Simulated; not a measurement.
**Geometry relaxation of Si₂NH₅Cl**

The run: geometry relaxation of Si₂NH₅Cl, multiplicity 2. Method and program: wB97X-V/def2-SVP, UKS.

Figures and captions count atoms from 1; the log counts them from 0 in places.

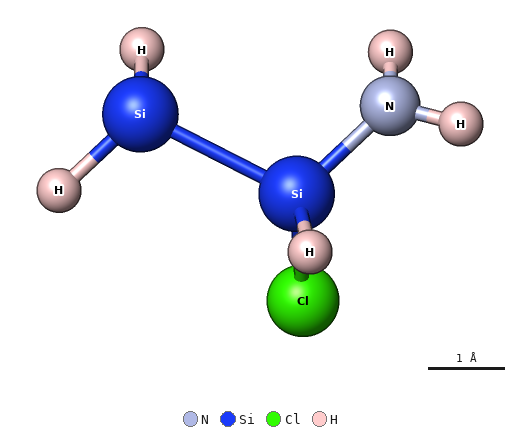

Fig. 1: The structure as given in the input (ball-and-stick view, seen at a tilt). Bond lengths as drawn: Cl–Si 2.08 Å, H–N 1.01 Å, H–Si 1.48 to 1.49 Å, N–Si 1.71 Å and Si–Si 2.34 Å.

The input:
```yaml
crystal:
  periodic: [false, false, false]
  atoms:
    - {symbol: N, position_ang: [-0.500400, 1.640400, -0.476600]}
    - {symbol: Si, position_ang: [-0.088700, 0.024400, -0.834700]}
    - {symbol: Si, position_ang: [0.678000, -1.030800, 1.103600]}
    - {symbol: Cl, position_ang: [-1.669600, -1.135800, -1.538400]}
    - {symbol: H, position_ang: [-1.066800, 1.857300, 0.327900]}
    - {symbol: H, position_ang: [-0.657600, 2.302300, -1.220500]}
    - {symbol: H, position_ang: [0.889100, 0.060000, -1.948200]}
    - {symbol: H, position_ang: [0.872200, -2.482600, 0.855100]}
    - {symbol: H, position_ang: [-0.336100, -0.853800, 2.179500]}
basis:
  gaussian:
    orbitals: def2-SVP
magnetization:
  spin_polarized: true
  initial_magnetization: 1
hamiltonian:
  xc: {name: wB97X-V}
relax: {}
```

Hardware: 1 thread of AMD EPYC (Zen 5), 176 GiB of memory available, shared host.

Command:
```bash
dft run input.yaml --threads 1 --pin off --max-ram 3480MiB --events-out events.jsonl --progress --plain --runs-dir runs
```

The program's output:
```
The last accepted step is kept in runs//last_step.txt (removed where the run ends without a failure and the disk answers)
Functional definition: wB97X-V
  name "wB97X-V"
  parameter omega = 0.3/bohr
  parameter cx = 0.167
  parameter cx1 = 0.603
  parameter cx2 = 1.194
  parameter css0 = 0.556
  parameter css1 = -0.257
  parameter cos0 = 1.219
  parameter cos1 = -1.850
  parameter b = 6.0
  parameter c = 0.01
  exchange = spin_sum(e_x_unif_sr(omega)*poly(b97_u_x, 1 - cx, cx1, cx2)) + cx*exact_x_sr(omega) + exact_x_lr(omega)
  correlation = spin_sum(e_c_pw_same_spin*poly(b97_u_same, css0, css1))
      + integral(e_c_pw_opposite_spin*poly(b97_u_opposite, cos0, cos1)) + vv10(b, c)
954 factors; integrals over basis functions are off by at most 2.9e-4 eV
360 factors; integrals over basis functions are off by at most 4.5e-7 eV
mean field evaluation 1: about -29831.6945 eV, gradient 2.8e1 eV
mean field evaluation 2: about -29832.4132 eV, gradient 2.6e1 eV
mean field evaluation 4: about -29835.0776 eV, gradient 7.5e-1 eV
mean field evaluation 8: about -29835.0930 eV, gradient 3.4e-2 eV
mean field evaluation 16: about -29835.0930 eV, gradient 1.5e-4 eV
mean field -29835.09301460 eV, -1096.4194453342 hartree, gradient 2.2e-5 eV, S^2 0.752149; 0 other end points of the search recorded, 0 dependent functions left out
the calculation of the forces begins
reference -29835.09301328 eV, -1096.4194452856 hartree; 29, 28 occupied and 64, 65 virtual orbitals, 954 factors
relax step   1: F+E_penalty+E_count = -29835.09301460 eV  Δ(F+E_penalty+E_count) = +0.000e0 eV  max|allowed force component| = 3.758e-1 eV/Å  Δτ_max = 0.0000 Å  (31 SCF iters, accepted)
these checks for a lower state are left out or cut short: starts, cluster_reference, orbital_swaps, neighbouring_geometries, increment
954 factors; integrals over basis functions are off by at most 2.9e-4 eV
360 factors; integrals over basis functions are off by at most 4.6e-7 eV
mean field -29835.10900992 eV, -1096.4200331514 hartree, gradient 3.4e-5 eV, S^2 0.752354; 0 other end points of the search recorded, 0 dependent functions left out
the calculation of the forces begins
reference -29835.10900859 eV, -1096.4200331023 hartree; 29, 28 occupied and 64, 65 virtual orbitals, 954 factors
relax step   2: F+E_penalty+E_count = -29835.10900992 eV  Δ(F+E_penalty+E_count) = -1.600e-2 eV  max|allowed force component| = 2.105e-1 eV/Å  Δτ_max = 0.0563 Å  (31 SCF iters, accepted)
these checks for a lower state are left out or cut short: starts, cluster_reference, orbital_swaps, neighbouring_geometries, increment
954 factors; integrals over basis functions are off by at most 2.8e-4 eV
360 factors; integrals over basis functions are off by at most 4.6e-7 eV
mean field -29835.11436890 eV, -1096.4202300903 hartree, gradient 2.9e-5 eV, S^2 0.752280; 0 other end points of the search recorded, 0 dependent functions left out
the calculation of the forces begins
reference -29835.11436757 eV, -1096.4202300413 hartree; 29, 28 occupied and 64, 65 virtual orbitals, 954 factors
relax step   3: F+E_penalty+E_count = -29835.11436890 eV  Δ(F+E_penalty+E_count) = -5.359e-3 eV  max|allowed force component| = 1.424e-1 eV/Å  Δτ_max = 0.0264 Å  (30 SCF iters, accepted)
these checks for a lower state are left out or cut short: starts, cluster_reference, orbital_swaps, neighbouring_geometries, increment
954 factors; integrals over basis functions are off by at most 2.8e-4 eV
360 factors; integrals over basis functions are off by at most 4.6e-7 eV
mean field evaluation 32: about -29835.1163 eV, gradient 3.3e-2 eV
mean field -29835.11635208 eV, -1096.4203029706 hartree, gradient 2.7e-5 eV, S^2 0.752304; 0 other end points of the search recorded, 0 dependent functions left out
the calculation of the forces begins
reference -29835.11635074 eV, -1096.4203029216 hartree; 29, 28 occupied and 64, 65 virtual orbitals, 954 factors
relax step   4: F+E_penalty+E_count = -29835.11635208 eV  Δ(F+E_penalty+E_count) = -1.983e-3 eV  max|allowed force component| = 6.798e-2 eV/Å  Δτ_max = 0.0567 Å  (31 SCF iters, accepted)
these checks for a lower state are left out or cut short: starts, cluster_reference, orbital_swaps, neighbouring_geometries, increment
954 factors; integrals over basis functions are off by at most 2.8e-4 eV
360 factors; integrals over basis functions are off by at most 4.7e-7 eV
mean field -29835.11659234 eV, -1096.4203118003 hartree, gradient 2.8e-5 eV, S^2 0.752305; 0 other end points of the search recorded, 0 dependent functions left out
the calculation of the forces begins
reference -29835.11659101 eV, -1096.4203117513 hartree; 29, 28 occupied and 64, 65 virtual orbitals, 954 factors
relax step   5: F+E_penalty+E_count = -29835.11659234 eV  Δ(F+E_penalty+E_count) = -2.403e-4 eV  max|allowed force component| = 6.211e-2 eV/Å  Δτ_max = 0.0305 Å  (31 SCF iters, accepted)
these checks for a lower state are left out or cut short: starts, cluster_reference, orbital_swaps, neighbouring_geometries, increment
954 factors; integrals over basis functions are off by at most 2.8e-4 eV
360 factors; integrals over basis functions are off by at most 4.7e-7 eV
mean field -29835.11694611 eV, -1096.4203248010 hartree, gradient 8.2e-6 eV, S^2 0.752310; 0 other end points of the search recorded, 0 dependent functions left out
the calculation of the forces begins
reference -29835.11694478 eV, -1096.4203247520 hartree; 29, 28 occupied and 64, 65 virtual orbitals, 954 factors
relax step   6: F+E_penalty+E_count = -29835.11694611 eV  Δ(F+E_penalty+E_count) = -3.538e-4 eV  max|allowed force component| = 2.870e-2 eV/Å  Δτ_max = 0.0076 Å  (28 SCF iters, accepted)
these checks for a lower state are left out or cut short: starts, cluster_reference, orbital_swaps, neighbouring_geometries, increment
954 factors; integrals over basis functions are off by at most 2.8e-4 eV
360 factors; integrals over basis functions are off by at most 4.7e-7 eV
mean field -29835.11703956 eV, -1096.4203282352 hartree, gradient 2.6e-5 eV, S^2 0.752310; 0 other end points of the search recorded, 0 dependent functions left out
the calculation of the forces begins
reference -29835.11703823 eV, -1096.4203281862 hartree; 29, 28 occupied and 64, 65 virtual orbitals, 954 factors
relax step   7: F+E_penalty+E_count = -29835.11703956 eV  Δ(F+E_penalty+E_count) = -9.345e-5 eV  max|allowed force component| = 3.285e-3 eV/Å  Δτ_max = 0.0087 Å  (28 SCF iters, accepted)
these checks for a lower state are left out or cut short: starts, cluster_reference, orbital_swaps, neighbouring_geometries, increment
954 factors; integrals over basis functions are off by at most 2.8e-4 eV
360 factors; integrals over basis functions are off by at most 4.7e-7 eV
mean field -29835.11706709 eV, -1096.4203292470 hartree, gradient 7.9e-6 eV, S^2 0.752314; 0 other end points of the search recorded, 0 dependent functions left out
the calculation of the forces begins
reference -29835.11706576 eV, -1096.4203291980 hartree; 29, 28 occupied and 64, 65 virtual orbitals, 954 factors
relax step   8: F+E_penalty+E_count = -29835.11706709 eV  Δ(F+E_penalty+E_count) = -2.753e-5 eV  max|allowed force component| = 8.921e-3 eV/Å  Δτ_max = 0.0137 Å  (29 SCF iters, accepted)
954 factors; integrals over basis functions are off by at most 2.8e-4 eV
360 factors; integrals over basis functions are off by at most 4.7e-7 eV
mean field evaluation 64: about -29835.1061 eV, gradient 1.7e-1 eV
```

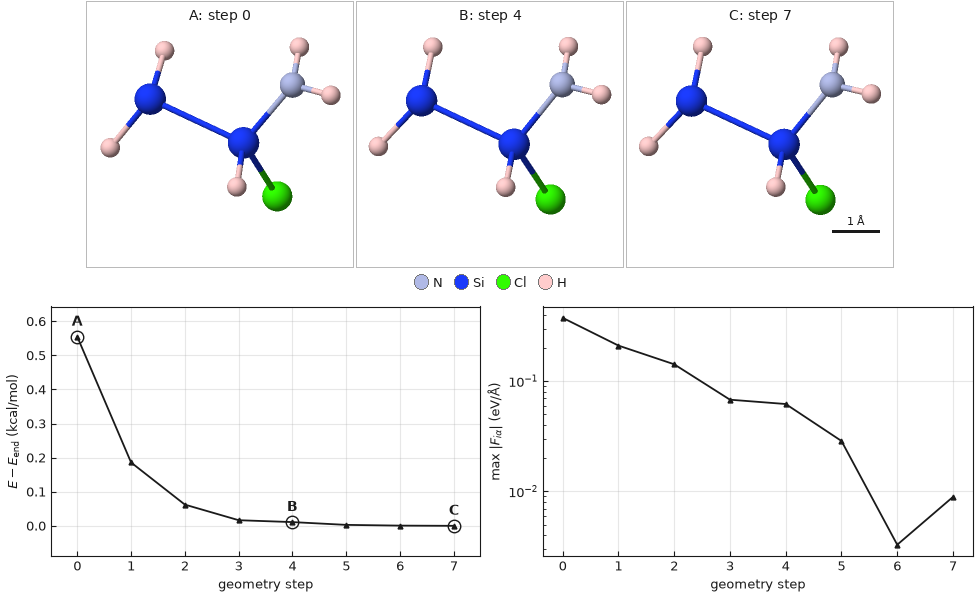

Fig. 2: Frames of the relaxation (ball-and-stick view, seen at a tilt) above the curves, on which the letters mark them (the first geometry is step 0 here and step 1 in the log).

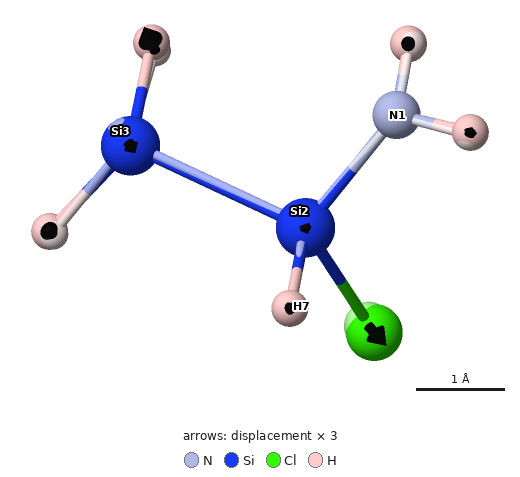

Fig. 3: Start (faint) and end (solid) with the displacements as black arrows, magnified 3 times (ball-and-stick view, seen at a tilt). The two geometries are laid on each other by the best rigid fit. The largest move after the best rigid fit is that of H9, 0.14 Å. Largest moves by element: H 0.14 Å, Cl 0.11 Å, Si 0.05 Å, N 0.02 Å. Among the contacts that change: N1–Si2 1.706 → 1.720 Å, Si2–Cl4 2.083 → 2.098 Å, N1–H5 1.008 → 1.016 Å, Si2–Si3 2.336 → 2.328 Å. Among the angles that change: Si2–Si3–H8 110.2° → 114.3°, Si2–Si3–H9 108.8° → 112.1°. Over 7 geometry steps the energy falls by 0.55 kcal/mol. The largest force component goes from 0.38 to 0.0089 eV/Å. (Atoms are counted from 1 in the order of the input.)

```
mean field -29835.11706709 eV, -1096.4203292470 hartree, gradient 7.9e-6 eV, S^2 0.752314; 1 other end points of the search recorded, 0 dependent functions left out
the calculation of the forces begins
reference -29835.11706576 eV, -1096.4203291980 hartree; 29, 28 occupied and 64, 65 virtual orbitals, 954 factors
Total energy: -29835.11706576 eV, -1096.4203291980 hartree
Atom 0 at    -0.512245     1.630369    -0.461700 Å, force    -0.002801    -0.004902     0.002032 eV/Å
Atom 1 at    -0.093609     0.012650    -0.869605 Å, force     0.003497     0.008921    -0.000774 eV/Å
Atom 2 at     0.646872    -1.050864     1.064208 Å, force    -0.001790    -0.000973     0.006997 eV/Å
Atom 3 at    -1.682815    -1.114997    -1.646313 Å, force     0.000615     0.000009    -0.001660 eV/Å
Atom 4 at    -1.088246     1.821627     0.353103 Å, force     0.002598    -0.001844    -0.001754 eV/Å
Atom 5 at    -0.679688     2.314926    -1.194013 Å, force     0.000983    -0.001419    -0.000508 eV/Å
Atom 6 at     0.922887     0.059236    -1.952262 Å, force    -0.004450    -0.001393    -0.000237 eV/Å
Atom 7 at     0.845747    -2.523665     0.918060 Å, force    -0.001859     0.003049    -0.000124 eV/Å
Atom 8 at    -0.238802    -0.767881     2.236222 Å, force     0.003207    -0.001448    -0.003971 eV/Å
Dipole moment:     0.043819     0.408537     0.119947 e Å
```

Trajectory as extended XYZ (Å, eV, eV/Å), 8 frames, from step=1 to step=8:
```
9
Properties=species:S:1:pos:R:3:forces:R:3 step=1 energy=-29835.09301
N    -0.5004    1.6404   -0.4766    0.1109   0.0532   0.0957
Si   -0.0887    0.0244   -0.8347    0.3758  -0.1881  -0.0095
Si    0.6780   -1.0308    1.1036   -0.1571   0.1075  -0.2623
Cl   -1.6696   -1.1358   -1.5384   -0.2190  -0.1515  -0.0614
H    -1.0668    1.8573    0.3279   -0.2076   0.1098   0.3230
H    -0.6576    2.3023   -1.2205   -0.0604   0.2491  -0.2815
H     0.8891    0.0600   -1.9482    0.0842  -0.0253  -0.0422
H     0.8722   -2.4826    0.8551    0.1062  -0.1801   0.0470
H    -0.3361   -0.8538    2.1795   -0.0330   0.0254   0.1913
9
Properties=species:S:1:pos:R:3:forces:R:3 step=2 energy=-29835.10901
N    -0.5062    1.6537   -0.4872    0.0289   0.0765   0.0499
Si   -0.0774    0.0375   -0.8593   -0.0038  -0.2105   0.0883
Si    0.6322   -1.0529    1.0793    0.0706   0.0225   0.0436
Cl   -1.6760   -1.1352   -1.5441   -0.0518  -0.0064  -0.0984
H    -1.0549    1.8676    0.3388   -0.0365   0.0128   0.0407
H    -0.6856    2.3208   -1.2304   -0.0070   0.0489  -0.0432
H     0.9132    0.0680   -1.9662    0.0019  -0.0227   0.0178
H     0.8939   -2.5141    0.8950   -0.0134   0.0512  -0.0362
H    -0.3191   -0.8640    2.2218    0.0112   0.0277  -0.0626
9
Properties=species:S:1:pos:R:3:forces:R:3 step=3 energy=-29835.11437
N    -0.5055    1.6470   -0.4765   -0.0171   0.0790  -0.0006
Si   -0.0897    0.0260   -0.8557   -0.0003  -0.1424   0.0312
Si    0.6443   -1.0423    1.0813   -0.0175   0.0033  -0.0150
Cl   -1.6899   -1.1372   -1.5657    0.0239   0.0472  -0.0240
H    -1.0701    1.8601    0.3406    0.0004   0.0003  -0.0059
H    -0.6623    2.3237   -1.2184   -0.0090  -0.0036   0.0114
H     0.9100    0.0511   -1.9544   -0.0090   0.0004  -0.0027
H     0.9007   -2.5015    0.8844    0.0039   0.0156   0.0132
H    -0.3174   -0.8454    2.2120    0.0248   0.0001  -0.0074
9
Properties=species:S:1:pos:R:3:forces:R:3 step=4 energy=-29835.11635
N    -0.5089    1.6403   -0.4710    0.0069  -0.0150   0.0271
Si   -0.0903    0.0187   -0.8593   -0.0680  -0.0316  -0.0152
Si    0.6441   -1.0486    1.0748    0.0103   0.0213  -0.0138
Cl   -1.6853   -1.1252   -1.6118    0.0349   0.0354   0.0113
H    -1.0724    1.8456    0.3488   -0.0048   0.0012  -0.0029
H    -0.6782    2.3165   -1.2101   -0.0042   0.0072  -0.0085
H     0.9144    0.0553   -1.9508    0.0271  -0.0069  -0.0174
H     0.8741   -2.5130    0.8999    0.0011  -0.0108   0.0062
H    -0.2775   -0.8082    2.2273   -0.0032  -0.0009   0.0132
9
Properties=species:S:1:pos:R:3:forces:R:3 step=5 energy=-29835.11659
N    -0.5071    1.6344   -0.4617    0.0085   0.0212  -0.0586
Si   -0.0932    0.0160   -0.8676   -0.0095  -0.0621   0.0614
Si    0.6438   -1.0469    1.0700   -0.0008  -0.0021  -0.0209
Cl   -1.6878   -1.1103   -1.6383    0.0115   0.0116   0.0012
H    -1.0744    1.8355    0.3564   -0.0073  -0.0123   0.0066
H    -0.6882    2.3042   -1.2045   -0.0052   0.0302   0.0178
H     0.9216    0.0519   -1.9511    0.0027   0.0106  -0.0113
H     0.8654   -2.5154    0.9111   -0.0019   0.0037   0.0072
H    -0.2602   -0.7880    2.2334    0.0021  -0.0009  -0.0035
9
Properties=species:S:1:pos:R:3:forces:R:3 step=6 energy=-29835.11695
N    -0.5096    1.6340   -0.4637    0.0110  -0.0123  -0.0159
Si   -0.0933    0.0143   -0.8659   -0.0287  -0.0054   0.0071
Si    0.6450   -1.0492    1.0686    0.0041   0.0064  -0.0045
Cl   -1.6864   -1.1126   -1.6397    0.0146   0.0093   0.0078
H    -1.0790    1.8326    0.3536   -0.0062  -0.0042   0.0046
H    -0.6839    2.3100   -1.2022   -0.0021   0.0128   0.0042
H     0.9204    0.0549   -1.9502    0.0102   0.0001  -0.0104
H     0.8607   -2.5181    0.9131    0.0002  -0.0081   0.0010
H    -0.2537   -0.7844    2.2340   -0.0033   0.0014   0.0060
9
Properties=species:S:1:pos:R:3:forces:R:3 step=7 energy=-29835.11704
N    -0.5111    1.6327   -0.4632    0.0000  -0.0008  -0.0024
Si   -0.0934    0.0140   -0.8671   -0.0015  -0.0009  -0.0010
Si    0.6463   -1.0497    1.0671   -0.0008  -0.0019   0.0007
Cl   -1.6841   -1.1149   -1.6398    0.0003   0.0011  -0.0003
H    -1.0856    1.8277    0.3517    0.0015  -0.0033  -0.0007
H    -0.6792    2.3140   -1.1983   -0.0005   0.0026   0.0012
H     0.9209    0.0567   -1.9520   -0.0008   0.0009   0.0028
H     0.8537   -2.5205    0.9137   -0.0005   0.0018   0.0021
H    -0.2474   -0.7786    2.2357    0.0022   0.0004  -0.0023
9
Properties=species:S:1:pos:R:3:forces:R:3 step=8 energy=-29835.11707
N    -0.5122    1.6304   -0.4617   -0.0028  -0.0049   0.0020
Si   -0.0936    0.0126   -0.8696    0.0035   0.0089  -0.0008
Si    0.6469   -1.0509    1.0642   -0.0018  -0.0010   0.0070
Cl   -1.6828   -1.1150   -1.6463    0.0006   0.0000  -0.0017
H    -1.0882    1.8216    0.3531    0.0026  -0.0018  -0.0018
H    -0.6797    2.3149   -1.1940    0.0010  -0.0014  -0.0005
H     0.9229    0.0592   -1.9523   -0.0044  -0.0014  -0.0002
H     0.8457   -2.5237    0.9181   -0.0019   0.0030  -0.0001
H    -0.2388   -0.7679    2.2362    0.0032  -0.0014  -0.0040
```

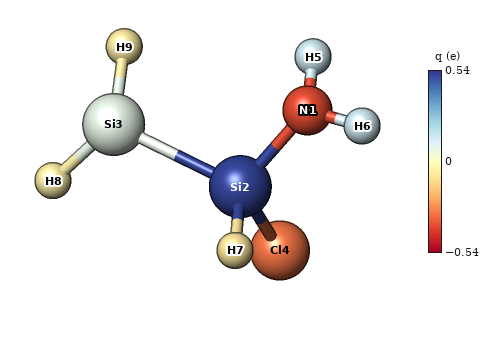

Fig. 4: Mulliken charges, as the colour of each atom (ball-and-stick view, seen at a tilt; atoms are numbered from 1 in the order of the input). By element: N −0.38, Si +0.08 to +0.51, Cl −0.30 and H −0.08 to +0.14 e.

Key numbers:

| quantity | value |
| --- | --- |
| outcome | converged |
| total energy | −1096.420329 hartree |
| basis functions | 93 |
| largest force | 0.010 eV/Å |
| ⟨S²⟩ | 0.752 |
| SCF solution under orbital rotations | stable |
| dipole moment | 2.06 D |
| wall time | 76 s |
| peak memory | 0.45 GiB |
